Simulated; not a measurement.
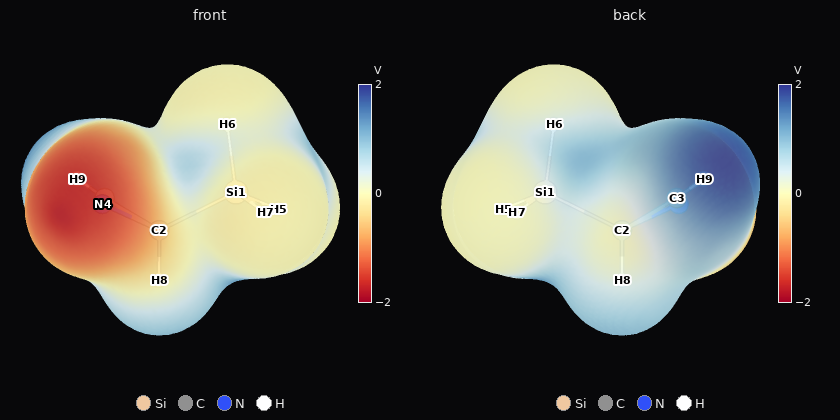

Figure 1: C2H5NSi. The electrostatic potential painted on the density surface at 0.002 e/bohr³, seen from the front and from behind; the colour scale runs from red (negative) to blue (positive).

Theory: RKS PBE0-D4/def2-mTZVP.

```xyz
9

Si   -0.4956    0.9067   -0.7551
C     0.3293   -0.6458   -0.1034
C     0.4419   -0.9666    1.3094
N     1.5184   -0.4965    0.9008
H    -1.8406    0.5770   -1.3053
H    -0.6451    1.8807    0.3595
H     0.3150    1.5188   -1.8425
H     0.4552   -1.4704   -0.8064
H     0.0099   -1.3502    2.2260
```

Which sites attract a positive test charge, and which a negative one?

A positive charge is drawn to the negative regions and a negative charge to the positive ones. The most negative region (about −1.6 V) lies over N4, the most positive (about +1.8 V) over H9. N4 is a likely acceptor of a hydrogen bond.

Timing: the PBE0-D4/def2-mTZVP relaxation behind this (9 atoms in its input) took 14 s on 2 threads of Intel Xeon at 2.6 GHz (Ice Lake), with a peak memory of 0.2 GiB. The host was shared, so the time is rough. The program was a development build.
